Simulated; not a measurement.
# EuZn: the cost of one run

Method: DFT PBE+U (U_eff = 4 eV on Eu 4f), scalar-relativistic, plane waves, PAW.

12 further runs of the same task are left out: 10 that didn't finish, 2 set aside as unsound or not needed. Runs told in other sessions of the task aren't counted.

## (1) The starting structure

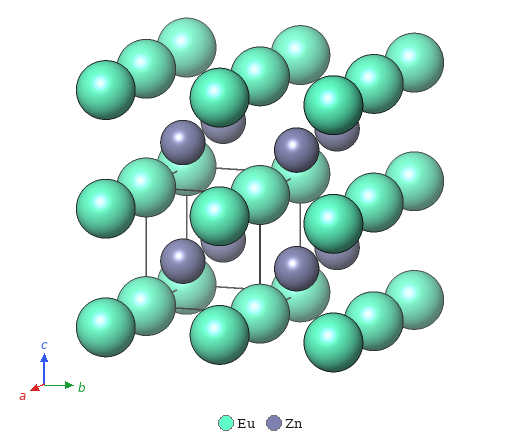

The starting structure, seen slightly off an axis (europium green, zinc blue). 2×2×2 cells are drawn. Atoms on the faces are drawn again on the opposite ones.

Coordinates:

```
Eu Zn
1.0
     3.80800    0.00000    0.00000
     0.00000    3.80800    0.00000
     0.00000    0.00000    3.80800
Eu Zn
1 1
Direct
  0.00000 0.00000 0.00000
  0.50000 0.50000 0.50000
```

The cell is the measured one, not relaxed. An earlier run on this cell at PBE+U (U_eff = 4 eV on Eu 4f) gave -0.27 GPa at 27.610 Å³/atom (8×8×8 mesh), metallic, spin moments in the atoms' spheres Eu 6.93 μB.

## (2) Exchange couplings, spin waves and anisotropy by the force theorem

Contents of input.yaml:

```yaml
crystal:
  lattice:
    - [3.8079979286, 0.0, 0.0]
    - [0.0, 3.8079979286, 0.0]
    - [0.0, 0.0, 3.8079979286]
  atoms:
    - { symbol: Eu, position: [0.0, 0.0, 0.0], spin: 7.63 }
    - { symbol: Zn, position: [0.5, 0.5, 0.5] }
basis:
  ecutwfc: 420
  ecutrho_ratio: 4
kpoints:
  mp_grid: { grid: [8, 8, 8] }
  band_path:
    path:
      - [[0.0, 0.0, 0.0], [0.0, 0.5, 0.0], [0.5, 0.5, 0.0], [0.0, 0.0, 0.0], [0.5, 0.5, 0.5], [0.0, 0.5, 0.0]]
      - [[0.5, 0.5, 0.5], [0.5, 0.5, 0.0]]
    npoints: 6
hamiltonian:
  xc: pbe
  hubbard: { sites: [{ species: Eu, l: f, u_eff: 4.0 }] }
scf:
  occupations: { method: gaussian, width: 0.05 }
  lower_state_search: "off"
output:
  forces: true
  stress: true
  eigenvalues: true
  populations: true
  hubbard: { sites: [{ species: Eu, l: f }] }
  eigenstates:
    nscf_kmesh: { grid: [8, 8, 8] }
    top_band: c37
    exchange_couplings: { magnetic: [{ site: 0 }] }
    magnetocrystalline_anisotropy: {}
magnetization:
  spin_polarized: true
checkpoint:
  read: start.run
  write: ck
  compress: false
  write_wavefunctions: false
  write_every: 100000
```

The run starts from a saved state of the same cell, the folder start.run.

Launch:

```
> dft run input.yaml --threads 4 --pin off --max-ram 9216MiB --backend cpu --events-out ev --progress --plain --runs-dir out
```

What time and memory should one allow on 4 threads of Arm Neoverse N1, shared host?

About 85 s, with a peak of 1.4 GiB.
